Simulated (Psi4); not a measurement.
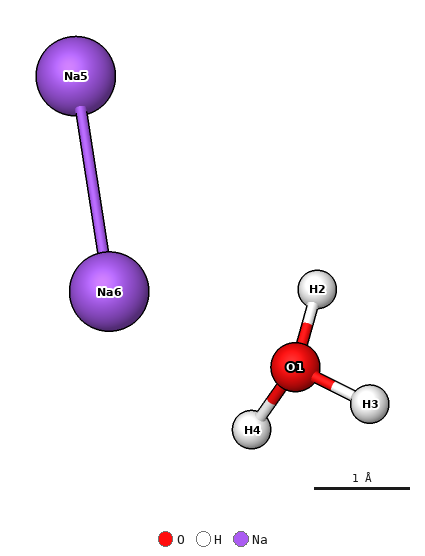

*The structure (ball-and-stick view, seen at a tilt; atoms are numbered from 1 in the order of the input). Sticks mark near contacts.*

Bond lengths as drawn: H–O 0.98 Å and Na–Na 2.74 Å.

## Interaction calculation of Na₂H₃O (charge +1) (part 1 of 2)

The run: interaction calculation of Na₂H₃O, charge +1, SMILES [OH3+].[Na][Na]. Method and program: SAPT0/jun-cc-pV(D+d)Z, RHF (Psi4 1.11).

### Input (run.py)
```python
import psi4

psi4.set_memory('1600 MB')
psi4.set_num_threads(1)
psi4.set_output_file('psi4.out', False)

molecule = psi4.geometry("""
1 1
O      0.196050    -0.061020    -0.056900
H      0.214230     0.919440     0.016470
H     -0.413410    -0.366620    -0.765680
H      0.003130    -0.491800     0.806120
--
0 1
Na     4.143210     1.102310    -0.773480
Na     3.377730    -1.382460    -1.627970
symmetry c1
no_reorient
no_com
""")

psi4.set_options({
    'basis': 'jun-cc-pV(D+d)Z',
    'reference': 'rhf',
    'scf_type': 'df',
    'freeze_core': 'true',
})

e_tot, wfn = psi4.energy("sapt0", molecule=molecule, return_wfn=True)
print(f'total energy {e_tot:.8f} hartree = {e_tot * 27.211386:.5f} eV')
for k, v in sorted(psi4.core.scalar_variables().items()):
    print(f'{k:45s} {v:18.10f}')
```

Run as:
```bash
python run.py
```

### Output
```
Psi4 1.11 release

   => Loading Basis Set <=

    Name: JUN-CC-PV(D+D)Z
    Role: ORBITAL
    Keyword: BASIS

   => Loading Basis Set <=

    Name: JUN-CC-PV(D+D)Z
    Role: ORBITAL
    Keyword: BASIS

  //>>>>>>>>>>>>>>>>>>>>>>>>>>>>>>>>>>>//
  //              Dimer HF             //
  //<<<<<<<<<<<<<<<<<<<<<<<<<<<<<<<<<<<//

   => Loading Basis Set <=

    Name: JUN-CC-PV(D+D)Z
    Role: ORBITAL
    Keyword: BASIS

         ---------------------------------------------------------
                                   SCF
                              RHF Reference
                        1 Threads,   1525 MiB Core
         ---------------------------------------------------------

  ==> Geometry <==

    Molecular point group: c1
    Full point group: C1

    Geometry (in Angstrom), charge = 1, multiplicity = 1:

       Center              X                  Y                   Z               Mass
    ------------   -----------------  -----------------  -----------------  -----------------
         O            0.196050000000    -0.061020000000    -0.056900000000    15.994914619570
         H            0.214230000000     0.919440000000     0.016470000000     1.007825032230
         H           -0.413410000000    -0.366620000000    -0.765680000000     1.007825032230
         H            0.003130000000    -0.491800000000     0.806120000000     1.007825032230
         NA           4.143210000000     1.102310000000    -0.773480000000    22.989769282000
         NA           3.377730000000    -1.382460000000    -1.627970000000    22.989769282000

  Running in c1 symmetry.

  Rotational constants: A =      0.19411  B =      0.02337  C =      0.02093 [cm^-1]
  Rotational constants: A =   5819.24572  B =    700.55157  C =    627.34410 [MHz]
  Nuclear repulsion =   68.820763828141764

  Charge       = 1
  Multiplicity = 1
  Electrons    = 32
  Nalpha       = 16
  Nbeta        = 16

  ==> Algorithm <==

  SCF Algorithm Type is DF.
  DIIS enabled.
  MOM disabled.
  Fractional occupation disabled.
  Guess Type is SAD.
  Energy threshold   = 1.00e-08
  Density threshold  = 1.00e-08
  Integral threshold = 1.00e-12

  ==> Primary Basis <==

  Basis Set: JUN-CC-PV(D+D)Z
    Blend: JUN-CC-PV(D+D)Z
    Number of shells: 39
    Number of basis functions: 87
    Number of Cartesian functions: 92
    Spherical Harmonics?: true
    Max angular momentum: 2

   => Loading Basis Set <=

    Name: (JUN-CC-PV(D+D)Z AUX)
    Role: JKFIT
    Keyword: DF_BASIS_SCF

  ==> Integral Setup <==

  DFHelper Memory: AOs need 0.024 GiB; user supplied 1.118 GiB.
  SCF_SUBTYPE=INCORE selected. In-core MEM_DF algorithm will be used.
  Using in-core AOs.

  ==> MemDFJK: Density-Fitted J/K Matrices <==

    J tasked:                   Yes
    K tasked:                   Yes
    wK tasked:                   No
    Memory [MiB]:              1144
    Algorithm:                 Core
    Schwarz Cutoff:           1E-12
    Mask sparsity (%):       0.0000
    Fitting Condition:        1E-10

   => Auxiliary Basis Set <=

  Basis Set: (JUN-CC-PV(D+D)Z AUX)
    Blend: DEF2-UNIVERSAL-JKFIT + JUN-CC-PVDZ-JKFIT
    Number of shells: 122
    Number of basis functions: 372
    Number of Cartesian functions: 440
    Spherical Harmonics?: true
    Max angular momentum: 4

  Minimum eigenvalue in the overlap matrix is 3.9473015916E-04.
  Reciprocal condition number of the overlap matrix is 5.8335807996E-05.
    Using symmetric orthogonalization.

  ==> Pre-Iterations <==

  SCF Guess: Superposition of Atomic Densities via on-the-fly atomic UHF (no occupation information).

   -------------------------
    Irrep   Nso     Nmo
   -------------------------
     A         87      87
   -------------------------
    Total      87      87
   -------------------------

  ==> Iterations <==

                           Total Energy        Delta E     RMS |[F,P]|

   @DF-RHF iter SAD:  -399.86348766219243   -3.99863e+02   0.00000e+00
   @DF-RHF iter   1:  -399.97598971503146   -1.12502e-01   3.45024e-03 ADIIS/DIIS
   @DF-RHF iter   2:  -400.02773116033234   -5.17414e-02   1.17385e-03 ADIIS/DIIS
   @DF-RHF iter   3:  -400.03242731355431   -4.69615e-03   4.10571e-04 ADIIS/DIIS
   @DF-RHF iter   4:  -400.03326116701896   -8.33853e-04   9.44277e-05 DIIS
   @DF-RHF iter   5:  -400.03331951323304   -5.83462e-05   1.61261e-05 DIIS
   @DF-RHF iter   6:  -400.03332329667700   -3.78344e-06   3.15250e-06 DIIS
   @DF-RHF iter   7:  -400.03332345651211   -1.59835e-07   4.36444e-07 DIIS
   @DF-RHF iter   8:  -400.03332345927686   -2.76475e-09   6.33446e-08 DIIS
   @DF-RHF iter   9:  -400.03332345937815   -1.01295e-10   1.49452e-08 DIIS
   @DF-RHF iter  10:  -400.03332345938361   -5.45697e-12   2.34110e-09 DIIS
  Energy and wave function converged.

  ==> Post-Iterations <==

    Orbital Energies [Eh]
    ---------------------

    Doubly Occupied:

       1A    -40.597315     2A    -40.595376     3A    -20.943268
       4A     -2.918815     5A     -2.917088     6A     -1.735811
       7A     -1.642214     8A     -1.638783     9A     -1.638710
      10A     -1.637067    11A     -1.636829    12A     -1.636445
      13A     -1.065590    14A     -1.064863    15A     -0.884961
      16A     -0.299641

    Virtual:

      17A     -0.125522    18A     -0.100841    19A     -0.082788
      20A     -0.066432    21A     -0.057014    22A     -0.054522
      23A     -0.045463    24A     -0.044997    25A     -0.043380
      26A     -0.039788    27A     -0.028710    28A     -0.028221
      29A     -0.025345    30A     -0.019786    31A     -0.018960
      32A     -0.006977    33A      0.000044    34A      0.029388
      35A      0.033511    36A      0.039201    37A      0.050357
      38A      0.063869    39A      0.071308    40A      0.079051
      41A      0.084942    42A      0.090121    43A      0.091325
      44A      0.097185    45A      0.147295    46A      0.150702
      47A      0.165003    48A      0.168855    49A      0.171777
      50A      0.196571    51A      0.207903    52A      0.266387
      53A      0.301837    54A      0.304674    55A      0.329674
      56A      0.668115    57A      0.670265    58A      0.771732
      59A      0.909346    60A      0.925264    61A      0.962270
      62A      1.005089    63A      1.006914    64A      1.017388
      65A      1.021278    66A      1.027401    67A      1.048632
      68A      1.065056    69A      1.067310    70A      1.086539
      71A      1.099176    72A      1.114062    73A      1.153485
      74A      1.445867    75A      1.495832    76A      1.577761
      77A      1.765384    78A      1.769606    79A      1.902624
      80A      2.148933    81A      2.151971    82A      2.323327
      83A      3.137610    84A      3.140560    85A      3.441511
      86A      3.699496    87A      3.707170

    Final Occupation by Irrep:
              A
    DOCC [    16 ]
    NA   [    16 ]
    NB   [    16 ]

  @DF-RHF Final Energy:  -400.03332345938361

   => Energetics <=

    Nuclear Repulsion Energy =             68.8207638281417644
    One-Electron Energy =                -692.0026193104611139
    Two-Electron Energy =                 223.1485320229357967
    Total Energy =                       -400.0333234593836096

Computation Completed

Properties will be evaluated at   0.000000,   0.000000,   0.000000 [a0]

Properties computed using the SCF density matrix

 Multipole Moments:

 ------------------------------------------------------------------------------------
     Multipole            Electronic (a.u.)      Nuclear  (a.u.)        Total (a.u.)
 ------------------------------------------------------------------------------------

 L = 1.  Multiply by 2.5417464519 to convert [e a0] to [Debye]
 Dipole X            :       -156.2805987          158.9310505            2.6504518
 Dipole Y            :          6.4907856           -6.6306521           -0.1398665
 Dipole Z            :         49.8708727          -50.6715699           -0.8006971
 Magnitude           :                                                    2.7722866

 ------------------------------------------------------------------------------------

	total time  =          2 seconds =       0.03 minutes

  //>>>>>>>>>>>>>>>>>>>>>>>>>>>>>>>>>>>//
  //            Monomer A HF           //
  //<<<<<<<<<<<<<<<<<<<<<<<<<<<<<<<<<<<//

  ==> Geometry <==

    Molecular point group: c1
    Full point group: C1

    Geometry (in Angstrom), charge = 1, multiplicity = 1:

       Center              X                  Y                   Z               Mass
    ------------   -----------------  -----------------  -----------------  -----------------
         O            0.196050000000    -0.061020000000    -0.056900000000    15.994914619570
         H            0.214230000000     0.919440000000     0.016470000000     1.007825032230
         H           -0.413410000000    -0.366620000000    -0.765680000000     1.007825032230
         H            0.003130000000    -0.491800000000     0.806120000000     1.007825032230
      Gh(NA)          4.143210000000     1.102310000000    -0.773480000000    22.989769282000
      Gh(NA)          3.377730000000    -1.382460000000    -1.627970000000    22.989769282000

  Running in c1 symmetry.

  Rotational constants: A =      0.19411  B =      0.02337  C =      0.02093 [cm^-1]
  Rotational constants: A =   5819.24572  B =    700.55157  C =    627.34410 [MHz]
  Nuclear repulsion =   13.886771327638634

  Charge       = 1
  Multiplicity = 1
  Electrons    = 10
  Nalpha       = 5
  Nbeta        = 5

  ==> Iterations <==

                           Total Energy        Delta E     RMS |[F,P]|

   @DF-RHF iter SAD:   -76.33643900112483   -7.63364e+01   0.00000e+00
   @DF-RHF iter   1:   -76.27368788952056    6.27511e-02   3.13790e-03 ADIIS/DIIS
   @DF-RHF iter   2:   -76.30931159379159   -3.56237e-02   1.08965e-03 ADIIS/DIIS
   @DF-RHF iter   3:   -76.31277633690848   -3.46474e-03   3.69574e-04 ADIIS/DIIS
   @DF-RHF iter   4:   -76.31329156007831   -5.15223e-04   6.06419e-05 DIIS
   @DF-RHF iter   5:   -76.31330628199477   -1.47219e-05   1.08427e-05 DIIS
   @DF-RHF iter   6:   -76.31330708463898   -8.02644e-07   1.44484e-06 DIIS
   @DF-RHF iter   7:   -76.31330710079010   -1.61511e-08   1.68690e-07 DIIS
   @DF-RHF iter   8:   -76.31330710099087   -2.00771e-10   2.36141e-08 DIIS
   @DF-RHF iter   9:   -76.31330710099414   -3.26850e-12   5.13684e-09 DIIS
  Energy and wave function converged.

  ==> Post-Iterations <==

    Final Occupation by Irrep:
              A
    DOCC [     5 ]
    NA   [     5 ]
    NB   [     5 ]

  @DF-RHF Final Energy:   -76.31330710099414

   => Energetics <=

    Nuclear Repulsion Energy =             13.8867713276386340
    One-Electron Energy =                -128.3463685773881480
    Two-Electron Energy =                  38.1462901487553836
    Total Energy =                        -76.3133071009941375

Computation Completed

Properties will be evaluated at   0.000000,   0.000000,   0.000000 [a0]

Properties computed using the SCF density matrix

 Multipole Moments:
```

The Psi4 run behind this (6 atoms in its input) took 8.1 s (wall time) on one thread of AMD EPYC 7B13 (Zen 3). The host was shared, so the time is rough.
